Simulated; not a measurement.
Run report: SiH$_{6}$SO, geometry relaxation

SiH$_{6}$SO, computed with RKS B3LYP-D4/def2-mTZVP.

The input holds or restrains some coordinates. It belongs to a series of runs on one base structure; here: pulled along the bonds that form and break, towards end B. Figures and captions count atoms from 1; the log counts them from 0 in places.

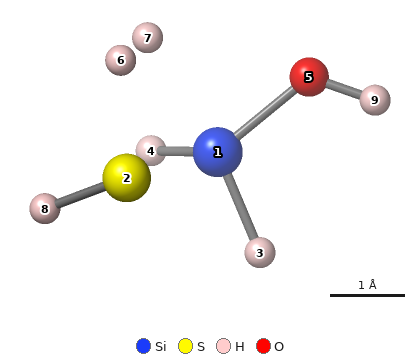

*The starting structure (ball-and-stick view, seen at a tilt; atoms are numbered from 1 in the order of the input).*

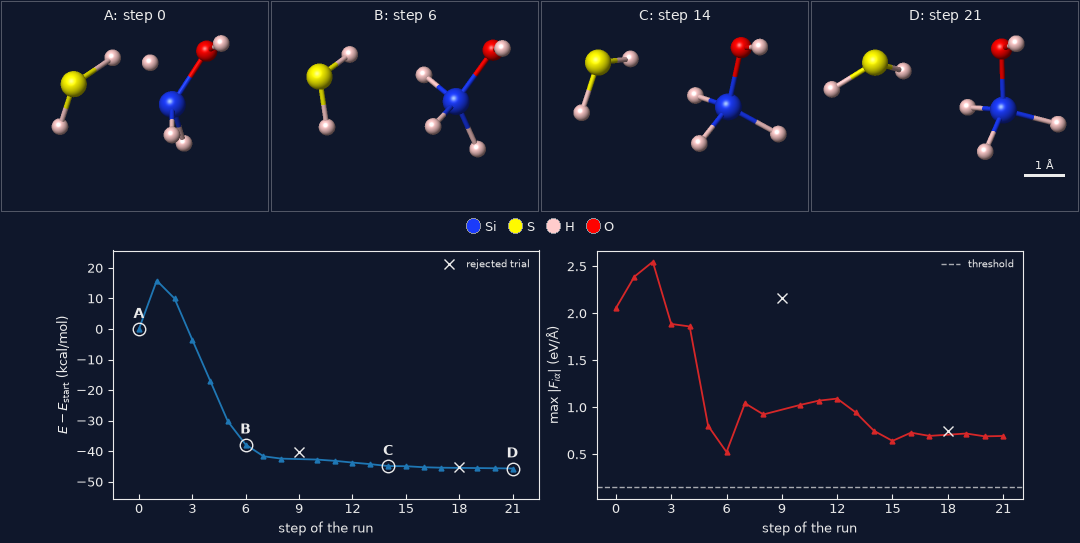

*Frames of the restrained relaxation (ball-and-stick view, seen at a tilt) above the curves, on which the letters mark them (the first geometry is step 0 here and step 1 in the log).*

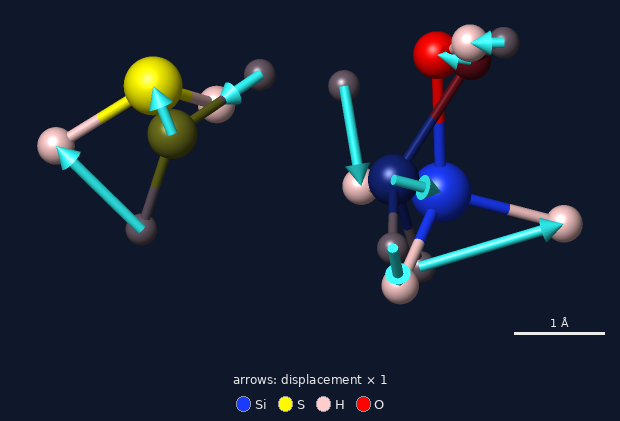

*Start (faint) and end (solid) with the displacements as teal arrows, at true length (ball-and-stick view, seen at a tilt). The two geometries are laid on each other by the best rigid fit.*

Over 21 geometry steps the energy falls by 45.6 kcal/mol. Largest force component: 2.1 eV/Å at the start, 0.7 eV/Å at the end. The line search rejected the trial steps at points 9, 18 (counted from 0) and went back. The largest move after the best rigid fit is that of H4, 1.69 Å. By element the largest moves are H 1.69 Å, Si 0.64 Å, S 0.58 Å, O 0.38 Å. Distances before and after: S2–H6 1.798 → 1.356 Å, Si1–H7 1.878 → 1.443 Å, Si1–O5 1.615 → 1.662 Å, Si1–H4 1.450 → 1.485 Å. New bonds form: S2–H6 (1.80 → 1.36 Å), Si1–H7 (1.88 → 1.44 Å). Among the angles that change: H4–Si1–O5 124.9° → 111.5°, H3–Si1–O5 106.3° → 112.6°, Si1–O5–H9 121.9° → 118.5°. (Atoms are counted from 1 in the order of the input.)

The input that produced these results follows, with the program's output.

Input
```yaml
crystal:
  periodic: [false, false, false]
  atoms:
    - { symbol: Si, position_ang: [-0.6421, -0.2124, 0.0648] }
    - { symbol: S, position_ang: [1.8183, -0.6159, -0.318] }
    - { symbol: H, position_ang: [-1.0228, -1.4883, -0.5658] }
    - { symbol: H, position_ang: [-1.0049, -0.3506, 1.462] }
    - { symbol: O, position_ang: [-1.1737, 0.9542, -0.9173] }
    - { symbol: H, position_ang: [1.2653, 0.9159, 0.4442] }
    - { symbol: H, position_ang: [0.377, 1.2266, 0.7105] }
    - { symbol: H, position_ang: [1.9911, -1.1878, 0.8641] }
    - { symbol: H, position_ang: [-1.6082, 0.7584, -1.7446] }
basis:
  gaussian: { orbitals: def2-mTZVP }
hamiltonian:
  xc: b3lyp
  dispersion: d4
relax:
  f_tol: 0.15
  max_steps: 25
  restrain:
    - { distance: [0, 6], at: 1.42, k: 30.0 }
    - { distance: [5, 1], at: 1.36, k: 30.0 }
    - { distance: [0, 1], at: 3.46, k: 30.0 }
    - { distance: [5, 6], at: 1.92, k: 30.0 }
```

Run as:
```bash
dft run input.yaml --threads 2 --pin off --max-ram 3072MiB --backend cpu --events-out ev --progress --plain --runs-dir out
```

What the program printed
```
The last accepted step is kept in [file] (removed where the run ends without a failure and the disk answers)
Engine: dft, aarch64-unknown-linux-gnu
Functional definition: B3LYP
  parameter a0 = 0.2
  parameter ax = 0.72
  parameter ac = 0.81
  exchange = (1 - a0 - ax)*slater_x + ax*b88_x + a0*exact_x
  correlation = (1 - ac)*vwn_rpa_c + ac*lyp_c
870 factors; integrals over basis functions are off by at most 7.9e-4 eV
mean field evaluation 1: about -20853.4207 eV, gradient 5.6e1 eV
mean field evaluation 2: about -20840.6383 eV, gradient 1.0e2 eV
mean field evaluation 4: about -20858.4440 eV, gradient 4.8e0 eV
mean field evaluation 8: about -20858.5298 eV, gradient 5.8e-2 eV
mean field evaluation 16: about -20858.5298 eV, gradient 3.3e-5 eV
mean field -20858.52984209 eV, -766.5368332774 hartree, gradient 3.3e-5 eV, S^2 0.000000; 0 other end points of the search recorded, 0 dependent functions left out
the calculation of the forces begins
reference -20858.53009131 eV, -766.5368424363 hartree; 22, 22 occupied and 64, 64 virtual orbitals, 870 factors
relax step   1: F+E_penalty+E_count = -20858.82777907 eV  Δ(F+E_penalty+E_count) = +0.000e0 eV  max|allowed force component| = 2.055e0 eV/Å  E_restraint = 32.51693788 eV  max|allowed force component, restraints' pulls added| = 3.166e1 eV/Å  Δτ_max = 0.0000 Å  (26 SCF iters, accepted)
  distance Si 0 - H 6 = 1.8778 Å
  distance H 5 - S 1 = 1.7981 Å
  distance Si 0 - S 1 = 2.5225 Å
  distance H 5 - H 6 = 0.9780 Å
these checks for a lower state are left out or cut short: starts, cluster_reference, orbital_swaps, neighbouring_geometries, increment
870 factors; integrals over basis functions are off by at most 6.0e-4 eV
mean field -20857.87149620 eV, -766.5126395123 hartree, gradient 1.2e-5 eV, S^2 0.000000; 0 other end points of the search recorded, 0 dependent functions left out
[... from here on the field's lines of each further geometry are left out, up to the last ...]
relax step   2: F+E_penalty+E_count = -20858.14011153 eV  Δ(F+E_penalty+E_count) = +6.877e-1 eV  max|allowed force component| = 2.390e0 eV/Å  E_restraint = 15.13021071 eV  max|allowed force component, restraints' pulls added| = 2.125e1 eV/Å  Δτ_max = 0.1950 Å  (35 SCF iters, accepted)
relax step   3: F+E_penalty+E_count = -20858.39413610 eV  Δ(F+E_penalty+E_count) = -2.540e-1 eV  max|allowed force component| = 2.549e0 eV/Å  E_restraint = 4.85491772 eV  max|allowed force component, restraints' pulls added| = 1.074e1 eV/Å  Δτ_max = 0.1949 Å  (32 SCF iters, accepted)
relax step   4: F+E_penalty+E_count = -20858.98054152 eV  Δ(F+E_penalty+E_count) = -5.864e-1 eV  max|allowed force component| = 1.888e0 eV/Å  E_restraint = 0.37826652 eV  max|allowed force component, restraints' pulls added| = 4.124e0 eV/Å  Δτ_max = 0.1943 Å  (27 SCF iters, accepted)
relax step   5: F+E_penalty+E_count = -20859.55892384 eV  Δ(F+E_penalty+E_count) = -5.784e-1 eV  max|allowed force component| = 1.861e0 eV/Å  E_restraint = 0.04197856 eV  max|allowed force component, restraints' pulls added| = 2.426e0 eV/Å  Δτ_max = 0.1925 Å  (28 SCF iters, accepted)
relax step   6: F+E_penalty+E_count = -20860.13988815 eV  Δ(F+E_penalty+E_count) = -5.810e-1 eV  max|allowed force component| = 8.043e-1 eV/Å  E_restraint = 0.01297881 eV  max|allowed force component, restraints' pulls added| = 6.741e-1 eV/Å  Δτ_max = 0.1951 Å  (28 SCF iters, accepted)
relax step   7: F+E_penalty+E_count = -20860.46788697 eV  Δ(F+E_penalty+E_count) = -3.280e-1 eV  max|allowed force component| = 5.249e-1 eV/Å  E_restraint = 0.01433427 eV  max|allowed force component, restraints' pulls added| = 5.688e-1 eV/Å  Δτ_max = 0.1999 Å  (28 SCF iters, accepted)
relax step   8: F+E_penalty+E_count = -20860.63340578 eV  Δ(F+E_penalty+E_count) = -1.655e-1 eV  max|allowed force component| = 1.044e0 eV/Å  E_restraint = 0.01611038 eV  max|allowed force component, restraints' pulls added| = 5.795e-1 eV/Å  Δτ_max = 0.1950 Å  (29 SCF iters, accepted)
relax step   9: F+E_penalty+E_count = -20860.66671961 eV  Δ(F+E_penalty+E_count) = -3.331e-2 eV  max|allowed force component| = 9.249e-1 eV/Å  E_restraint = 0.01268731 eV  max|allowed force component, restraints' pulls added| = 1.049e-1 eV/Å  Δτ_max = 0.1545 Å  (26 SCF iters, accepted)
relax step  10: F+E_penalty+E_count = -20860.57595930 eV  Δ(F+E_penalty+E_count) = +9.076e-2 eV  max|allowed force component| = 2.164e0 eV/Å  E_restraint = 0.01263081 eV  max|allowed force component, restraints' pulls added| = 2.164e0 eV/Å  Δτ_max = 0.1957 Å  (27 SCF iters, rejected (line search))
relax step  11: F+E_penalty+E_count = -20860.67993934 eV  Δ(F+E_penalty+E_count) = -1.322e-2 eV  max|allowed force component| = 1.026e0 eV/Å  E_restraint = 0.01303973 eV  max|allowed force component, restraints' pulls added| = 1.956e-1 eV/Å  Δτ_max = 0.0953 Å  (28 SCF iters, accepted)
relax step  12: F+E_penalty+E_count = -20860.69794003 eV  Δ(F+E_penalty+E_count) = -1.800e-2 eV  max|allowed force component| = 1.072e0 eV/Å  E_restraint = 0.01430346 eV  max|allowed force component, restraints' pulls added| = 2.668e-1 eV/Å  Δτ_max = 0.0982 Å  (29 SCF iters, accepted)
relax step  13: F+E_penalty+E_count = -20860.72236175 eV  Δ(F+E_penalty+E_count) = -2.442e-2 eV  max|allowed force component| = 1.093e0 eV/Å  E_restraint = 0.01761343 eV  max|allowed force component, restraints' pulls added| = 4.229e-1 eV/Å  Δτ_max = 0.1463 Å  (27 SCF iters, accepted)
relax step  14: F+E_penalty+E_count = -20860.74491118 eV  Δ(F+E_penalty+E_count) = -2.255e-2 eV  max|allowed force component| = 9.473e-1 eV/Å  E_restraint = 0.01233492 eV  max|allowed force component, restraints' pulls added| = 1.498e-1 eV/Å  Δτ_max = 0.1020 Å  (29 SCF iters, accepted)
relax step  15: F+E_penalty+E_count = -20860.77214255 eV  Δ(F+E_penalty+E_count) = -2.723e-2 eV  max|allowed force component| = 7.504e-1 eV/Å  E_restraint = 0.02030109 eV  max|allowed force component, restraints' pulls added| = 4.416e-1 eV/Å  Δτ_max = 0.1950 Å  (28 SCF iters, accepted)
relax step  16: F+E_penalty+E_count = -20860.77430883 eV  Δ(F+E_penalty+E_count) = -2.166e-3 eV  max|allowed force component| = 6.436e-1 eV/Å  E_restraint = 0.01608386 eV  max|allowed force component, restraints' pulls added| = 8.036e-1 eV/Å  Δτ_max = 0.1997 Å  (28 SCF iters, accepted)
relax step  17: F+E_penalty+E_count = -20860.78877709 eV  Δ(F+E_penalty+E_count) = -1.447e-2 eV  max|allowed force component| = 7.312e-1 eV/Å  E_restraint = 0.01173876 eV  max|allowed force component, restraints' pulls added| = 3.540e-1 eV/Å  Δτ_max = 0.2000 Å  (27 SCF iters, accepted)
relax step  18: F+E_penalty+E_count = -20860.79570431 eV  Δ(F+E_penalty+E_count) = -6.927e-3 eV  max|allowed force component| = 6.967e-1 eV/Å  E_restraint = 0.01003926 eV  max|allowed force component, restraints' pulls added| = 7.054e-2 eV/Å  Δτ_max = 0.2000 Å  (28 SCF iters, accepted)
relax step  19: F+E_penalty+E_count = -20860.79148211 eV  Δ(F+E_penalty+E_count) = +4.222e-3 eV  max|allowed force component| = 7.528e-1 eV/Å  E_restraint = 0.01158268 eV  max|allowed force component, restraints' pulls added| = 5.451e-1 eV/Å  Δτ_max = 0.1953 Å  (28 SCF iters, rejected (line search))
relax step  20: F+E_penalty+E_count = -20860.80058480 eV  Δ(F+E_penalty+E_count) = -4.880e-3 eV  max|allowed force component| = 7.221e-1 eV/Å  E_restraint = 0.01008074 eV  max|allowed force component, restraints' pulls added| = 1.525e-1 eV/Å  Δτ_max = 0.0969 Å  (28 SCF iters, accepted)
relax step  21: F+E_penalty+E_count = -20860.80311650 eV  Δ(F+E_penalty+E_count) = -2.532e-3 eV  max|allowed force component| = 6.922e-1 eV/Å  E_restraint = 0.00994927 eV  max|allowed force component, restraints' pulls added| = 1.597e-1 eV/Å  Δτ_max = 0.0984 Å  (27 SCF iters, accepted)
the calculation of the forces begins
reference -20860.56641773 eV, -766.6116760517 hartree; 22, 22 occupied and 64, 64 virtual orbitals, 870 factors
relax step  22: F+E_penalty+E_count = -20860.80696758 eV  Δ(F+E_penalty+E_count) = -3.851e-3 eV  max|allowed force component| = 6.959e-1 eV/Å  E_restraint = 0.00989967 eV  max|allowed force component, restraints' pulls added| = 5.949e-2 eV/Å  Δτ_max = 0.1077 Å  (28 SCF iters, accepted)
  distance Si 0 - H 6 = 1.4435 Å
  distance H 5 - S 1 = 1.3560 Å
  distance Si 0 - S 1 = 3.4656 Å
  distance H 5 - H 6 = 1.9279 Å
870 factors; integrals over basis functions are off by at most 7.0e-4 eV
mean field -20860.56615621 eV, -766.6116664410 hartree, gradient 2.3e-5 eV, S^2 0.000000; 1 other end points of the search recorded, 0 dependent functions left out
the calculation of the forces begins
reference -20860.56641773 eV, -766.6116760517 hartree; 22, 22 occupied and 64, 64 virtual orbitals, 870 factors
Total energy: -20860.80722910 eV, -766.6205257063 hartree
Atom 0 at    -1.115866     0.021289     0.451634 Å, force    -0.695899    -0.194065    -0.392989 eV/Å
Atom 1 at     2.127239    -0.299185    -0.727252 Å, force     0.170265     0.004054     0.014919 eV/Å
Atom 2 at    -1.090191    -1.450207     0.283919 Å, force    -0.002860    -0.014403    -0.000431 eV/Å
Atom 3 at    -2.422712     0.399185     1.046885 Å, force    -0.003225     0.016660     0.007569 eV/Å
Atom 4 at    -0.839138     0.832110    -0.972514 Å, force    -0.003729     0.020354     0.045306 eV/Å
Atom 5 at     1.609067     0.377504     0.327432 Å, force     0.234144    -0.057467    -0.185953 eV/Å
Atom 6 at    -0.042210     0.441098     1.320343 Å, force     0.323029     0.218119     0.550424 eV/Å
Atom 7 at     3.093257    -0.875954     0.029220 Å, force    -0.015948     0.023294    -0.015634 eV/Å
Atom 8 at    -1.319445     0.554260    -1.759766 Å, force    -0.005776    -0.016546    -0.023211 eV/Å
Dipole moment:    -0.150478    -0.162719     0.116854 e Å
```

Trajectory as extended XYZ (Å, eV, eV/Å), 11 of the 22 frames kept, from step=1 to step=22
```
9
Properties=species:S:1:pos:R:3:forces:R:3 step=1 energy=-20858.82778
Si   -0.6421   -0.2124    0.0648    1.9911  -1.4787  -0.7036
S     1.8183   -0.6159   -0.3180   -0.7328  -0.3336  -0.9660
H    -1.0228   -1.4883   -0.5658   -0.3056  -0.1801  -0.1063
H    -1.0049   -0.3506    1.4620   -0.0867   0.2516   0.4677
O    -1.1737    0.9542   -0.9173   -0.2105   1.1679   0.0919
H     1.2653    0.9159    0.4442   -2.0554   0.7534   0.6154
H     0.3770    1.2266    0.7105    1.4634   0.5992   0.2320
H     1.9911   -1.1878    0.8641    0.1354  -0.3953   0.7482
H    -1.6082    0.7584   -1.7446   -0.1988  -0.3843  -0.3793
9
Properties=species:S:1:pos:R:3:forces:R:3 step=3 energy=-20858.39414
Si   -0.8367   -0.0650    0.1655    2.5489  -0.4229  -0.1445
S     2.1127   -0.5386   -0.3137   -0.5140   1.4552   0.9606
H    -1.0180   -1.4644   -0.5552    0.3680   1.1745   0.5325
H    -1.0328   -0.3561    1.5056   -1.6008  -0.9632   2.0964
O    -1.2044    1.0041   -0.9436   -1.4523   1.7228  -1.6791
H     1.5581    0.6978    0.3078    0.8424  -1.7168  -0.9298
H     0.0458    1.1643    0.7219    0.2937  -0.9101  -0.0249
H     1.9945   -1.1914    0.8717    0.1462  -0.0054  -0.0771
H    -1.6191    0.7494   -1.7602   -0.6320  -0.3342  -0.7342
9
Properties=species:S:1:pos:R:3:forces:R:3 step=5 energy=-20859.55892
Si   -0.9238    0.0310    0.1900    0.3613   0.6046   1.8608
S     2.4274   -0.5136   -0.2703   -0.1559  -0.2434   0.6435
H    -0.9416   -1.2247   -0.4531    0.6567  -1.3634  -0.7546
H    -1.2906   -0.4645    1.6185   -0.9633   0.4435  -0.7431
O    -1.3790    1.0467   -1.0082   -1.0341   0.8071  -0.4003
H     1.7942    0.5887    0.2057    0.2830  -0.0287  -0.1942
H    -0.0013    1.0393    0.7055    0.9143  -0.1386   0.2028
H     2.0328   -1.2126    0.8510    0.2921   0.1669  -0.4991
H    -1.7182    0.7099   -1.8394   -0.3543  -0.2479  -0.1159
9
Properties=species:S:1:pos:R:3:forces:R:3 step=7 energy=-20860.46789
Si   -0.9239    0.0510    0.1785   -0.5249  -0.0846   0.4046
S     2.4759   -0.5404   -0.2488    0.2167  -0.1310   0.3383
H    -0.7289   -1.2524   -0.4648    0.3509  -0.1658  -0.1387
H    -1.6094   -0.3234    1.4762   -0.3546   0.3398  -0.4945
O    -1.5682    1.0813   -0.9511   -0.4471   0.0071   0.0413
H     2.0536    0.6485    0.2561    0.2418  -0.2236  -0.1228
H     0.1751    0.8667    0.6384    0.5027   0.0772   0.2844
H     2.0608   -1.2209    0.8660    0.1586   0.2067  -0.3341
H    -1.9350    0.6897   -1.7507   -0.1441  -0.0258   0.0215
9
Properties=species:S:1:pos:R:3:forces:R:3 step=9 energy=-20860.66672
Si   -0.9050    0.0909    0.1856   -0.9249  -0.2580  -0.1947
S     2.4796   -0.5415   -0.3003    0.4596   0.0244  -0.0402
H    -0.4976   -1.2144   -0.3702    0.0042  -0.0351   0.0153
H    -1.8599   -0.1726    1.2923   -0.1023   0.0088   0.0055
O    -1.5600    1.0610   -0.9967    0.1049   0.0431   0.0969
H     2.0599    0.5931    0.3100    0.2170  -0.1280  -0.1010
H     0.1983    0.8316    0.7451    0.2891   0.3847   0.2706
H     2.2088   -1.2945    0.7908    0.0068  -0.0020  -0.0079
H    -2.1241    0.6465   -1.6568   -0.0544  -0.0377  -0.0445
9
Properties=species:S:1:pos:R:3:forces:R:3 step=11 energy=-20860.67994
Si   -0.9117    0.0801    0.2185   -1.0264  -0.2719  -0.2360
S     2.4676   -0.5117   -0.3497    0.4107   0.0440  -0.0033
H    -0.5041   -1.2465   -0.2974   -0.0176   0.0275   0.0620
H    -1.9464   -0.1399    1.2691    0.0301   0.0110  -0.0257
O    -1.4912    1.0528   -1.0016   -0.0820  -0.1406  -0.1790
H     2.0317    0.6013    0.2914    0.2283  -0.1459  -0.1258
H     0.1844    0.8123    0.8032    0.2868   0.3356   0.3540
H     2.2354   -1.2920    0.7330    0.0140   0.0197  -0.0418
H    -2.0657    0.6437   -1.6666    0.1560   0.1206   0.1956
9
Properties=species:S:1:pos:R:3:forces:R:3 step=14 energy=-20860.74491
Si   -0.9571    0.0416    0.3158   -0.9473  -0.1859  -0.2743
S     2.3878   -0.3601   -0.5313    0.2482   0.0455  -0.0006
H    -0.6258   -1.3643   -0.0098   -0.0016  -0.0017   0.0239
H    -2.1772    0.0288    1.1787    0.0901   0.0100  -0.0688
O    -1.2002    0.9774   -1.0411    0.0273  -0.1498   0.0683
H     1.8857    0.6186    0.2620    0.2259  -0.0880  -0.1654
H     0.1194    0.6755    1.0376    0.2870   0.2973   0.4408
H     2.3864   -1.2536    0.4872    0.0146   0.0167  -0.0434
H    -1.8190    0.6362   -1.6992    0.0558   0.0560   0.0194
9
Properties=species:S:1:pos:R:3:forces:R:3 step=16 energy=-20860.77431
Si   -1.0254    0.0095    0.4123   -0.6436  -0.2782  -0.4021
S     2.2585   -0.2184   -0.6966    0.1536  -0.1162   0.4955
H    -0.8226   -1.4539    0.2417   -0.0358   0.0777  -0.0098
H    -2.3387    0.2138    1.0879    0.0774   0.0134  -0.0397
O    -0.9325    0.8635   -1.0109   -0.1044  -0.0205   0.0056
H     1.7175    0.5963    0.2606    0.3258  -0.2406  -0.3868
H     0.0436    0.5469    1.2240    0.2390   0.2563   0.5226
H     2.6015   -1.1699    0.2300   -0.0651   0.3144  -0.2888
H    -1.5019    0.6124   -1.7491    0.0529  -0.0064   0.1035
9
Properties=species:S:1:pos:R:3:forces:R:3 step=18 energy=-20860.79570
Si   -1.0766    0.0298    0.4122   -0.6967  -0.2258  -0.2707
S     2.1926   -0.3282   -0.6845    0.2117  -0.0055   0.0586
H    -0.9316   -1.4307    0.2149   -0.0186  -0.0114  -0.0019
H    -2.3780    0.2831    1.0824   -0.0115   0.0018   0.0133
O    -0.9579    0.8912   -1.0022    0.0448  -0.0027  -0.0001
H     1.6826    0.4512    0.3019    0.2188  -0.0698  -0.1901
H    -0.0017    0.5279    1.2367    0.3093   0.2521   0.5294
H     2.9681   -1.0271    0.1841   -0.0488   0.0559  -0.0705
H    -1.4976    0.6028   -1.7457   -0.0089   0.0055  -0.0679
9
Properties=species:S:1:pos:R:3:forces:R:3 step=20 energy=-20860.80059
Si   -1.0811    0.0206    0.4357   -0.7221  -0.1700  -0.4080
S     2.1725   -0.2837   -0.7239    0.1922  -0.0278   0.1259
H    -0.9809   -1.4473    0.2579   -0.0047   0.0063   0.0059
H    -2.3953    0.3258    1.0627    0.0256  -0.0010  -0.0197
O    -0.8804    0.8591   -0.9882   -0.0507  -0.0477   0.0653
H     1.6255    0.4381    0.2878    0.2431  -0.0766  -0.2211
H    -0.0193    0.4951    1.2910    0.3297   0.2295   0.5305
H     2.9620   -0.9904    0.1273   -0.0459   0.0747  -0.0881
H    -1.4029    0.5827   -1.7503    0.0327   0.0126   0.0093
9
Properties=species:S:1:pos:R:3:forces:R:3 step=22 energy=-20860.80697
Si   -1.1159    0.0213    0.4516   -0.6959  -0.1941  -0.3930
S     2.1272   -0.2992   -0.7273    0.1703   0.0041   0.0149
H    -1.0902   -1.4502    0.2839   -0.0029  -0.0144  -0.0004
H    -2.4227    0.3992    1.0469   -0.0032   0.0167   0.0076
O    -0.8391    0.8321   -0.9725   -0.0037   0.0204   0.0453
H     1.6091    0.3775    0.3274    0.2341  -0.0575  -0.1860
H    -0.0422    0.4411    1.3203    0.3230   0.2181   0.5504
H     3.0933   -0.8760    0.0292   -0.0159   0.0233  -0.0156
H    -1.3194    0.5543   -1.7598   -0.0058  -0.0165  -0.0232
```

Key numbers

- outcome: converged under the restraints of the input
- total energy: −20860.8072 eV
- mean-field energy: −20860.5664 eV
- largest force (length of the vector) at the end, held atoms and coordinates included: 0.822 eV/Å
- hardware: 2 threads of Arm Neoverse V1, 24 GiB of memory available, shared host
- wall time: 41 s (CPU time 79 s)
- peak memory: 0.16 GiB
